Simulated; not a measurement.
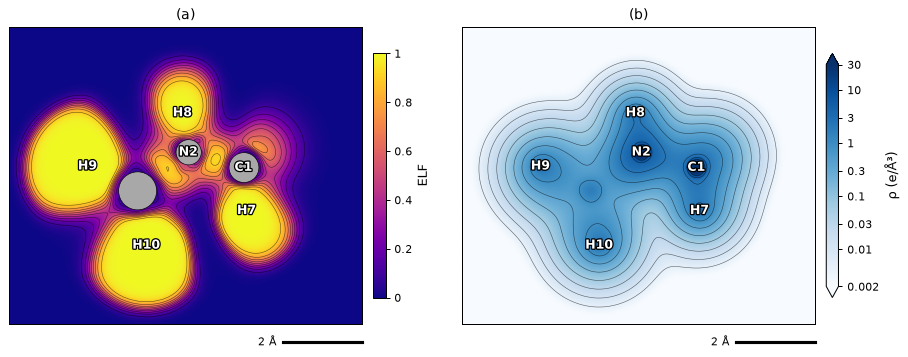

CH6FNSi (SMILES CN[SiH2]F). (a) electron localisation function; (b) electron density on the plane of atoms N2, C1 and H7. Grey discs cover the atomic cores in the ELF map.

Geometry: PBE0-D4/def2-TZVP.

Level of theory: RKS PBE0-D4/def2-TZVPP.

The calculation's input:

```
crystal:
  periodic: [false, false, false]
  atoms:
    - {symbol: C, position_ang: [-0.849827, 0.857168, -0.709079]}
    - {symbol: N, position_ang: [-0.509165, -0.078389, 0.342953]}
    - {symbol: Si, position_ang: [1.025801, -0.740354, 0.610933]}
    - {symbol: F, position_ang: [1.444918, -1.904281, -0.413401]}
    - {symbol: H, position_ang: [-1.310454, 0.373577, -1.577709]}
    - {symbol: H, position_ang: [-1.532025, 1.630345, -0.344249]}
    - {symbol: H, position_ang: [0.055849, 1.360633, -1.055272]}
    - {symbol: H, position_ang: [-1.307265, -0.518381, 0.772483]}
    - {symbol: H, position_ang: [1.028539, -1.356158, 1.956833]}
    - {symbol: H, position_ang: [2.036729, 0.324738, 0.419610]}
basis:
  gaussian: {orbitals: def2-TZVPP}
hamiltonian: {xc: pbe0, dispersion: d4}
output: {orbitals: {seedname: orbitals}}
```

Launched as:

```sh
dft run in.yaml --threads 2 --pin off --events-out ev --progress --plain --max-ram 32768MiB --backend cpu
```

Question: Describe what can be read from this map.

Answer: The section cuts through C, N and H sites. C–N (1.45 Å): ρ is about 1.9 e/Å³ halfway; the ELF peaks at about 0.90 between the atoms: a covalent bond. N–H (1.01 Å): ρ at the midpoint is about 2.9 e/Å³; the ELF climbs to about 1 towards the hydrogen, as it does in any bond to H; a covalent bond by its length. C–H (1.09 Å): the density is about 2 e/Å³ at the midpoint; the ELF climbs to about 1 towards the hydrogen (a covalent bond by its length).

Cost: a run of the PBE0-D4/def2-TZVPP single point behind this (10 atoms in its input) needed 3.2 s of wall time on 2 threads of AMD EPYC 7R13. The host was shared, and the program was a development build.
